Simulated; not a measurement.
## Puckered GeSe bilayer (AA) in a perpendicular field

What dipole does a perpendicular field induce in the puckered GeSe bilayer (AA), and does the gap follow? A positive field points along +c.

Main program and level: unnamed code; plane-wave DFT, PBE-D3(BJ), built-in PAW.

## Step 1: Set-up

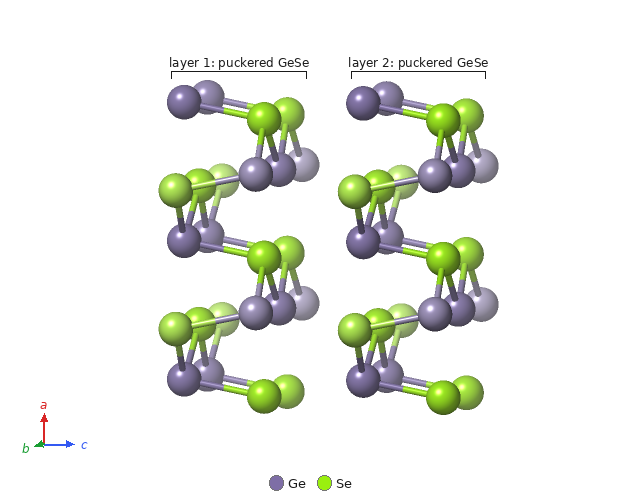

The starting structure, seen from the side, with the c axis across the page (germanium purple, selenium green). 2×1×1 cells are drawn. Some periodic images of atoms are drawn too.

The cell holds 8 atoms: 4 Ge and 4 Se. Its edges and angles: a = 4.260 Å, b = 3.980 Å, c = 47.392 Å, α = 90.0°, β = 90.0°, γ = 90.0°. Regions: layer 1: puckered GeSe, 4 atoms (2 Ge and 2 Se); layer 2: puckered GeSe, 4 atoms (2 Ge and 2 Se). Vacuum lies along c.

## Step 2: Relaxation

The starting cell is a guess, so the in-plane lattice and the atoms are relaxed first, with the slab cut off from its images along the normal.

input.yaml

```yaml
crystal:
  lattice:
    - [4.26, 0.0, 0.0]
    - [0.0, 3.98, 0.0]
    - [0.0, 0.0, 47.3920000006]
  atoms:
    - { symbol: Ge, position: [0.06, 0.0, 0.4135719109] }
    - { symbol: Se, position: [0.44, 0.5, 0.4156819716] }
    - { symbol: Se, position: [0.94, 0.0, 0.4662390277] }
    - { symbol: Ge, position: [0.56, 0.5, 0.4683490885] }
    - { symbol: Ge, position: [0.06, 0.0, 0.5316509115] }
    - { symbol: Se, position: [0.44, 0.5, 0.5337609723] }
    - { symbol: Se, position: [0.94, 0.0, 0.5843180284] }
    - { symbol: Ge, position: [0.56, 0.5, 0.5864280891] }
  periodic: [true, true, false]
kpoints:
  mp_grid: { grid: [8, 8, 1] }
hamiltonian:
  xc: pbe
  dispersion: d3bj
scf:
  occupations: { method: fermi_dirac, width: 0.05 }
  convergence: { dr2_threshold: 1.0e-09 }
relax:
  f_tol: 0.004
  max_steps: 90
  cell: {}
output:
  write_potential: true
  write_density: true
  volumetric_format: npy
```

The run is started by

```
$ dft run input.yaml --threads 4 --pin off --max-ram 8192MiB --backend cpu --events-out ev --progress --plain --runs-dir out
```

Numbers of over 12 decimals in the logs are rounded to 6 here.

Output:

```text
Warning: relax.cell: scf.convergence.dr2_threshold = 1e-9 eV is looser than the 2.41729187573e-10 eV advised for a relaxation that steers and ends on the stress (1e-10 eV for each atom of the cell: 8, times the square of relax.cell.stress_2d_tol = 0.05 N/m over 18.2 Å (the atoms' height at the walk's start and 5 Å past either face), 2.748e-2 GPa, over a crystal's default 0.05). What an SCF threshold leaves in a stress goes as its square root, and in the free energy as the threshold itself, and one threshold admits the most on a small cell: [figures from the program's tests cut] Set scf.convergence.dr2_threshold to 2.41729187573e-10 eV or tighter. [rest of the remark cut]
Engine: dft, x86_64-unknown-linux-gnu
Pseudopotentials: kind: paw
Pseudopotential: Ge, paw, valence charge 14, recommended cutoff 420 eV (normal), Ge.paw
Pseudopotential: Se, paw, valence charge 16, recommended cutoff 420 eV (normal), Se.paw
Functional definition: PBE
  parameter kappa = 0.804
  parameter beta = 0.066725
  exchange = pbe_x(kappa = kappa, mu = beta*pi^2/3)
  correlation = pbe_c(beta = beta)
Crystal: 8 atoms, lattice volume = 803.522 Å³
Basis set: ecut = 420 eV, 15757 PW (Γ), exchange–correlation on 60×54×640 points (8 copies of the dense FFT grid, shifted against one another)
Bands: 72, of which v1, the nominal top of the filled ones, is band 60 counted from 1 (59 counted from 0)
Symmetry: 4 space group operations
Space group: Pmn21 (ITA 31), of the structure as read, at distance tolerance 9.3e-5 Å
k-points: 25 of 64 (time reversal used)
Non-local potential: Ge, projectors of the file, l = 0: 2, l = 1: 2, l = 2: 3, l = 3: 1
Non-local potential: Se, projectors of the file, l = 0: 2, l = 1: 2, l = 2: 3, l = 3: 1
PAW form: soft (Blöchl's): semilocal exchange-correlation on the pseudo side does not see the compensation charge
PAW one-centre angular grid: Ge, 590 points (default); XC on 64 Gauss nodes
PAW one-centre angular grid: Se, 590 points (default); XC on 64 Gauss nodes
Initial density: superposition of atomic densities (neutral atoms: chi_scale 0, normalization atom), corrected by the library's trained network
Initial wavefunctions: pseudopotential atomic-orbital guess
Functional: x = pbe(κ = 0.804, μ = 0.219515), c = pbe(β = 0.066725)
SCF iter   1: F=—  HF=-39060.015606 eV  |F-HF|=—  |Δ(HF+E_count)|=         —  Δρ=1.09e-3  dr2=2.89e-2  ethr=1.77e-3  ⟨swp⟩=10.4  Hψ=8144  notcnv=0  defer=22
preconditioner: auto → Resta (q_TF=auto, 1.987 Å⁻¹)  ε∞=1.8  [insulator: Δε(μ)=0.997 eV  Ē_g=9.157 eV  σ=0.050 eV  W_gap=1.00  n_scr=108 (ndim 8)  ℏωp=8.3 eV  f_vac=0.746  D(μ)=0.00/eV (n_scr^D=0)  ε∞_Penn≈1.8  vacuum switching on, ρ_ref=6.1e-3 e/Å³]
SCF iter   2: F=—  HF=-39060.009786 eV  |F-HF|=—  |Δ(HF+E_count)|=   5.82e-3  Δρ=7.52e-4  dr2=4.04e-2  ethr=2.41e-5  ⟨swp⟩=3.9  Hψ=4356  notcnv=0  defer=95
SCF iter   3: F=—  HF=-39060.005939 eV  |F-HF|=—  |Δ(HF+E_count)|=   3.85e-3  Δρ=4.09e-4  dr2=4.78e-3  ethr=2.41e-5  ⟨swp⟩=2.3  Hψ=2145  notcnv=0  defer=95
SCF iter   4: F=—  HF=-39060.005937 eV  |F-HF|=—  |Δ(HF+E_count)|=   1.31e-6  Δρ=1.37e-4  dr2=2.94e-4  ethr=3.98e-6  ⟨swp⟩=2.6  Hψ=2002  notcnv=0  defer=95
SCF iter   5: F=—  HF=-39060.006014 eV  |F-HF|=—  |Δ(HF+E_count)|=   7.62e-5  Δρ=3.51e-5  dr2=1.65e-5  ethr=2.45e-7  ⟨swp⟩=3.0  Hψ=2452  notcnv=0  defer=95
SCF iter   6: F=—  HF=-39060.006005 eV  |F-HF|=—  |Δ(HF+E_count)|=   8.12e-6  Δρ=1.04e-5  dr2=1.24e-6  ethr=1.38e-8  ⟨swp⟩=3.8  Hψ=3758  notcnv=0  defer=95
SCF iter   7: F=—  HF=-39060.006073 eV  |F-HF|=—  |Δ(HF+E_count)|=   6.75e-5  Δρ=4.12e-6  dr2=1.61e-7  ethr=1.04e-9  ⟨swp⟩=3.0  Hψ=3645  notcnv=0  defer=95
SCF iter   8: F=—  HF=-39060.006073 eV  |F-HF|=—  |Δ(HF+E_count)|=   3.15e-7  Δρ=1.01e-6  dr2=7.47e-9  ethr=1.34e-10  ⟨swp⟩=3.0  Hψ=3322  notcnv=0  defer=95
SCF iter   9: F=—  HF=-39060.006073 eV  |F-HF|=—  |Δ(HF+E_count)|=   2.59e-8  Δρ=4.24e-7  dr2=1.62e-9  ethr=1.00e-12  ⟨swp⟩=11.3  Hψ=12045  notcnv=0
SCF iter  10: F=-39060.006073 eV  HF=-39060.006073 eV  |F-HF|=4.53e-9  |Δ(HF+E_count)|=   5.51e-9  Δρ=1.23e-7  dr2=1.23e-10  ethr=1.00e-12  ⟨swp⟩=9.0  Hψ=9768  notcnv=0
WARN: dispersion: an atom stands within reach of a switch of its C6 between two reference coordination numbers of its element: through that C6 alone, e_disp changes by 0.025 eV or more while the distances to its neighbours run over a stretch of 0.05 Å that contains this geometry (sites counted from 0 in the run's list of atoms or, in a supercell that it derives, in that cell's: here a list of 8) — site 3 (Ge): coordination number 3.379 (about 3.17 to 3.59 with every neighbour 0.05 Å farther or nearer), switch near 3.408 between the references 2.919 (weight 0.56) and 3.897 (weight 0.44), e_disp changing by some 0.03 eV; [rest of the remark cut]
SCF 1 converged in 10 iterations: F = -39060.006073 eV  dr2 = 1.23e-10
  greatest PAW one-centre occupation: 1.000 electrons in one spin orbital (limit 2), on the Se atom at site 2 (counted from 0), in its partial waves of l = 2
relax step   1: F+E_penalty+E_count = -39060.00607319 eV  Δ(F+E_penalty+E_count) = +0.000e0 eV  max|allowed force component| = 5.622e-1 eV/Å  Δτ_max = 0.0000 Å  P = +1.980 N/m  Ω = 803.522 Å³  fix = [c, alpha, beta]  reactions: c +0.000 N/m  (10 SCF iters, accepted)
Crystal: 8 atoms, lattice volume = 798.474 Å³
Basis set: ecut = 420 eV, 15617 PW (Γ), exchange–correlation on 60×54×640 points (8 copies of the dense FFT grid, shifted against one another)
Initial density: handed on by an earlier stage of this run
Initial wavefunctions: those handed on with the density
iter 1 solved again at ethr=8.62e-5 eV; its pass at ethr=3.10e-3 eV (dr2=1.03e-1 eV) is discarded
SCF iter   1: F=—  HF=-39060.224749 eV  |F-HF|=—  |Δ(HF+E_count)|=         —  Δρ=3.64e-3  dr2=1.01e-1  ethr=8.62e-5  ⟨swp⟩=3.1  Hψ=9266  notcnv=0
preconditioner: auto → Resta (q_TF=auto, 1.989 Å⁻¹)  ε∞=1.9  [insulator: Δε(μ)=1.181 eV  Ē_g=8.989 eV  σ=0.050 eV  W_gap=1.00  n_scr=106 (ndim 8)  ℏωp=8.3 eV  f_vac=0.739  D(μ)=0.00/eV (n_scr^D=0)  ε∞_Penn≈1.9  vacuum switching on, ρ_ref=5.9e-3 e/Å³]
SCF iter   2: F=—  HF=-39060.210480 eV  |F-HF|=—  |Δ(HF+E_count)|=   1.43e-2  Δρ=1.75e-3  dr2=2.48e-2  ethr=8.45e-5  ⟨swp⟩=2.7  Hψ=2576  notcnv=0
SCF iter   3: F=—  HF=-39060.213235 eV  |F-HF|=—  |Δ(HF+E_count)|=   2.76e-3  Δρ=1.07e-3  dr2=4.15e-2  ethr=2.06e-5  ⟨swp⟩=3.5  Hψ=3206  notcnv=0
SCF iter   4: F=—  HF=-39060.210023 eV  |F-HF|=—  |Δ(HF+E_count)|=   3.21e-3  Δρ=3.32e-4  dr2=4.50e-3  ethr=2.06e-5  ⟨swp⟩=3.0  Hψ=2464  notcnv=0
[...]
relax step   4: F+E_penalty+E_count = -39060.23068296 eV  Δ(F+E_penalty+E_count) = -3.344e-3 eV  max|allowed force component| = 3.036e-2 eV/Å  Δτ_max = 0.0369 Å  P = -0.104 N/m  Ω = 796.988 Å³  energy of the carried Pulay correction = +1.800e-4 eV  fix = [c, alpha, beta]  reactions: c +0.000 N/m  (9 SCF iters, accepted)
[...]
relax step   5: F+E_penalty+E_count = -39060.23124270 eV  Δ(F+E_penalty+E_count) = -5.597e-4 eV  max|allowed force component| = 1.406e-2 eV/Å  Δτ_max = 0.0093 Å  P = +0.027 N/m  Ω = 796.232 Å³  energy of the carried Pulay correction = +2.009e-4 eV  fix = [c, alpha, beta]  reactions: c +0.000 N/m  (7 SCF iters, accepted)
[...]
relax step   6: F+E_penalty+E_count = -39060.23177070 eV  Δ(F+E_penalty+E_count) = -5.280e-4 eV  max|allowed force component| = 8.017e-3 eV/Å  Δτ_max = 0.0071 Å  P = -0.064 N/m  Ω = 796.326 Å³  energy of the carried Pulay correction = +1.983e-4 eV  fix = [c, alpha, beta]  reactions: c +0.000 N/m  (8 SCF iters, accepted)
[...]
relax step   7: F+E_penalty+E_count = -39060.23183828 eV  Δ(F+E_penalty+E_count) = -6.758e-5 eV  max|allowed force component| = 2.316e-3 eV/Å  Δτ_max = 0.0019 Å  P = -0.007 N/m  Ω = 795.980 Å³  energy of the carried Pulay correction = +2.079e-4 eV  fix = [c, alpha, beta]  reactions: c +0.000 N/m  (6 SCF iters, accepted)
Initial wavefunctions: pseudopotential atomic-orbital guess (no wavefunctions were taken with the density)
iter 1 solved again at ethr=1.00e-7 eV; its pass at ethr=3.10e-3 eV (dr2=1.20e-4 eV) is discarded
SCF iter   1: F=—  HF=-39060.231504 eV  |F-HF|=—  |Δ(HF+E_count)|=         —  Δρ=2.78e-6  dr2=1.47e-8  ethr=1.00e-7  ⟨swp⟩=6.8  Hψ=16147  notcnv=0
eigensolver tolerance schedule: the retry pair's looser diagonalisation over-reported the residual by 8157.61 of it (diagonalisation noise at 0.36 of the residual, at the tolerance the schedule requests for it); recorded, not acted on — ethr = c·dr2/N_el stays at c = 1.0e-1
SCF iter   2: F=—  HF=-39060.231640 eV  |F-HF|=—  |Δ(HF+E_count)|=   1.36e-4  Δρ=1.87e-6  dr2=1.08e-8  ethr=1.23e-11  ⟨swp⟩=4.6  Hψ=5542  notcnv=0
SCF iter   3: F=—  HF=-39060.231640 eV  |F-HF|=—  |Δ(HF+E_count)|=   9.66e-9  Δρ=6.24e-7  dr2=7.24e-9  ethr=9.01e-12  ⟨swp⟩=2.1  Hψ=2277  notcnv=0
SCF iter   4: F=—  HF=-39060.231640 eV  |F-HF|=—  |Δ(HF+E_count)|=   1.99e-9  Δρ=4.15e-7  dr2=1.66e-8  ethr=6.03e-12  ⟨swp⟩=2.8  Hψ=2298  notcnv=0
SCF iter   5: F=—  HF=-39060.231640 eV  |F-HF|=—  |Δ(HF+E_count)|=   1.30e-9  Δρ=1.34e-7  dr2=1.43e-9  ethr=6.03e-12  ⟨swp⟩=2.2  Hψ=2040  notcnv=0
SCF iter   6: F=-39060.231640 eV  HF=-39060.231640 eV  |F-HF|=4.22e-10  |Δ(HF+E_count)|=  1.31e-10  Δρ=3.74e-8  dr2=3.80e-11  ethr=1.00e-12  ⟨swp⟩=13.5  Hψ=11182  notcnv=0
WARN: dispersion: an atom stands within reach of a switch of its C6 between two reference coordination numbers of its element: through that C6 alone, e_disp changes by 0.025 eV or more while the distances to its neighbours run over a stretch of 0.05 Å that contains this geometry (sites counted from 0 in the run's list of atoms or, in a supercell that it derives, in that cell's: here a list of 8) — site 3 (Ge): coordination number 3.313 (about 3.05 to 3.58 with every neighbour 0.05 Å farther or nearer), switch near 3.408 between the references 2.919 (weight 0.68) and 3.897 (weight 0.32), e_disp changing by some 0.03 eV; [rest of the remark cut]
SCF 8 converged in 6 iterations: F = -39060.231640 eV  dr2 = 3.80e-11
relax step   8: F+E_penalty+E_count = -39060.23164026 eV  Δ(F+E_penalty+E_count) = +1.980e-4 eV  max|allowed force component| = 2.329e-3 eV/Å  Δτ_max = 0.0000 Å  P = -0.008 N/m  Ω = 795.980 Å³  fix = [c, alpha, beta]  reactions: c +0.000 N/m  stress off target by 1.30e-2 N/m on what of the cell is left free  SCF on the basis re-selected at this cell (its energy is not comparable with the rows above)  (6 SCF iters)
basis re-selected at this cell: Δ(F+E_penalty+E_count) = +1.980e-4 eV, ΔP = -0.000 N/m vs the last step (what re-selecting the basis moved, of the pressure what is left beyond the Pulay correction that the steps carried, after the strain that the cell walked since its last selection, with what the two solves' SCF thresholds leave and, on support functions, any second-order correction that the steps lacked; it is no m [...]
dispersion: the relaxed geometry stands within reach of a switch of an atom's C6, across which e_disp changes (each atom's share, over what another start of this relaxation can change, by strains that relax.cell.fix and crystal.periodic leave, which move a neighbour at the mean distance by 0.05 Å at the most, and each atom moved with its periodic images by 0.025 Å at the most, and none along a coordinate that relax.c [...]
SCF converged after 6 iterations
Free energy (F): -39060.231640 eV
Harris-Foulkes:  -39060.231640 eV  (|F-HF|=4.22e-10)
Internal energy: -39060.231638 eV  (E = F + TS)
E sigma→0 (E₀):  -39060.231639 eV
Entropy (-TS):   -0.000002 eV (-0.000 meV/atom)
Fermi energy:    -4.057818 eV
--- Per-component energies (eV) ---
  E_band       = -3664.561674
  E_kinetic    = 907.845208
  E_local      = -652666.831957  (includes V_loc(G=0)·N_el)
  E_nonlocal   = -727.223862
  E_hartree    = 324902.560397
  E_xc         = -716.442863
  E_vxc        = -646.391515  (∫ρ·V_xc dr)
  E_paw        = -15703.504503  (= ΣΔE_a)
  E_vpaw       = -337.076614  (= ΣTr[D̂ρ^β])
  E_aug_tail   = -0.001231  (compensation charges beyond the density's cutoff)
  E_ewald      = 304945.650265
  E_disp       = -2.283092  (pairwise vdW)
  E_smearing   = -0.000002  (= −TS)
  E_closure    = 0.000000  (closes the sum)
  Σ components = -39060.231640   (vs F -39060.231640, Δ=0.00e0)
--- Forces (eV/Å), atoms counted from 1 ---
  atom   1  Ge     0.00008424    -0.00000000    -0.00142147
  atom   2  Se    -0.00112985    -0.00000000    -0.00232936
  atom   3  Se     0.00077706     0.00000000     0.00051942
  atom   4  Ge     0.00026843     0.00000000     0.00221342
  atom   5  Ge     0.00026843     0.00000000    -0.00221342
  atom   6  Se     0.00077706     0.00000000    -0.00051942
  atom   7  Se    -0.00112985    -0.00000000     0.00232936
  atom   8  Ge     0.00008424    -0.00000000     0.00142147
  max |Σ_I F_I| component: 2.58e-7 eV/Å
--- 2D stress c σ (N/m, compression-positive) ---
       -0.012976       0.000000       0.000000
        0.000000      -0.002366       0.000000
        0.000000       0.000000       0.000000
  P = ½ c Tr σ = -0.0077 N/m
--- Band table (eV; the first three rows and the last of 25) ---
  k-point 0: bands = [... 56 lower, -6.5555, -6.4182, -5.6804, -5.2437, -3.1098, -2.1949, -1.9098, -1.7563, ... 8 higher]
  k-point 1: bands = [... 56 lower, -6.2591, -6.1219, -5.7229, -5.2075, -3.1732, -2.1309, -1.4593, -1.4385, ... 8 higher]
  k-point 2: bands = [... 56 lower, -6.1912, -5.6592, -5.5319, -5.2077, -3.2374, -2.5296, -2.5234, -2.0262, ... 8 higher]
  k-point 24: bands = [... 56 lower, -7.0386, -7.0386, -5.9580, -5.9580, -1.9159, -1.9159, -1.3095, -1.3095, ... 8 higher]
  the weakly bound empty levels are not read free of the cell's end (no_gap_told)
--- Relaxed structure (7 steps of the walk, 7 accepted, 1 SCFs on fresh bases) ---
  F+E_penalty+E_count = -39060.23164026 eV   max|allowed force component| = 2.329e-3 eV/Å   (the final SCF, on the basis selected at the relaxed cell)
  cell:  # Å, volume = 795.9798 Å³
    - [4.253795, 0.0, 0.0]
    - [0.0, 3.948394, 0.0]
    - [0.0, 0.0, 47.3920000006]
  atoms:
    - { symbol: Ge, position: [0.045767, 0, 0.412854] }
    - { symbol: Se, position: [0.455480, 0.5, 0.410890] }
    - { symbol: Se, position: [0.958428, 0, 0.466612] }
    - { symbol: Ge, position: [0.540324, 0.5, 0.465059] }
    - { symbol: Ge, position: [0.040324, 0, 0.534941] }
    - { symbol: Se, position: [0.458428, 0.5, 0.533388] }
    - { symbol: Se, position: [0.955480, 0, 0.589110] }
    - { symbol: Ge, position: [0.545767, 0.5, 0.587146] }
```

Wall time 7.9 min (4 threads of Intel Xeon at 2.50GHz (Skylake/Cascade Lake), shared host); peak memory 2.2 GiB; 30 min of CPU time.

Relaxation path:

```tsv
step	energy less that of the first step (eV)	largest force component (eV/Å)	volume (Å³)
1	0.0000	0.5622	803.52
2	-0.2037	0.1017	798.47
3	-0.2213	0.0705	796.56
4	-0.2246	0.0304	796.99
5	-0.2252	0.0141	796.23
6	-0.2257	0.0080	796.33
7	-0.2258	0.0023	795.98
8*	-0.2256	0.0023	795.98
```

Relaxation steps marked * repeat the geometry before them on a plane-wave basis chosen anew for their cell, so energy and pressure can jump there.

The run keeps the 4 symmetry operations that it works with, so distortions that break them were not tested.

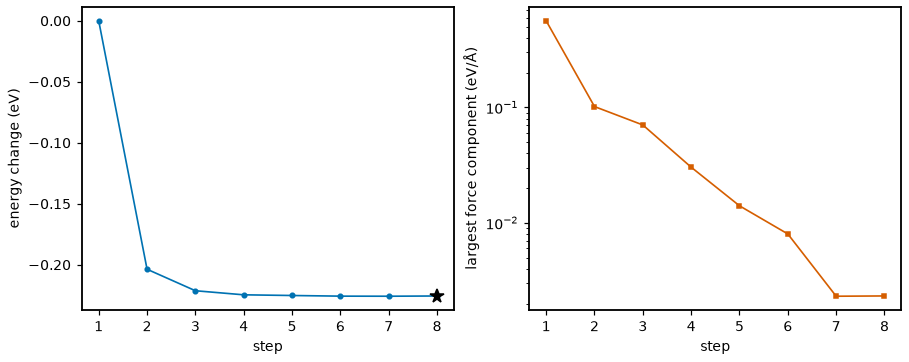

Energy and largest force along the relaxation. Stars mark steps on a basis chosen anew.

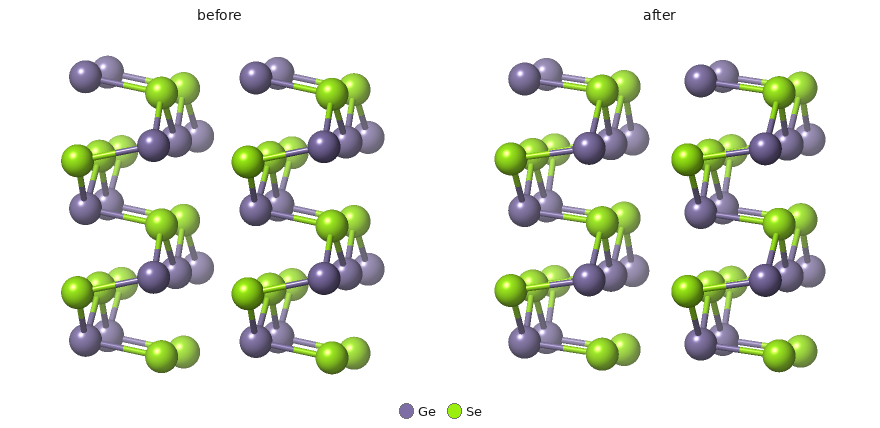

Before and after, at one scale.

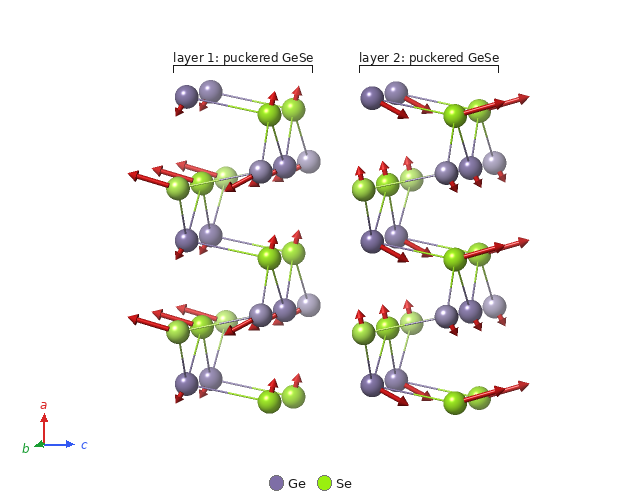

Displacements in the relaxation, exaggerated, measured against the changing cell; the longest in the cell stands for 0.24 Å. 2×1×1 cells are drawn. Some periodic images of atoms are drawn too.

```tsv
cell as run	before	after	change
a (Å)	4.260	4.254	-0.1 %
b (Å)	3.980	3.948	-0.8 %
```

The atoms that moved most (Å, along periodic axes as changes of fractional coordinates times the final cell, across vacuum about the mean position):

```tsv
atom	dx	dy	dz	length
Se2	0.066	0.000	-0.227	0.236
Se7	0.066	0.000	0.227	0.236
Ge4	-0.084	0.000	-0.156	0.177
Ge5	-0.084	0.000	0.156	0.177
Se6	0.078	0.000	-0.018	0.080
Se3	0.078	0.000	0.018	0.080
Ge8	-0.061	0.000	0.034	0.069
Ge1	-0.061	0.000	-0.034	0.069
```

The lattice constant a goes from 4.260 to 4.254 Å.

(Part 1 of 3 ends here.)

[Logs are printed without paths, hosts, clocks, repeated set-up lines and the standing remarks that a program may print on its own settings, such as how far it seeks lower states.]

[Hosts, paths, dates, database ids (printed as entryN), source tags and the programs' standing remarks are cut or masked in the printed files.]

[Maps of the electrostatic potential energy from the program leave out the sawtooth potential of an applied field or a dipole correction, so their vacuum need not be flat; planar profiles and work functions include it.]
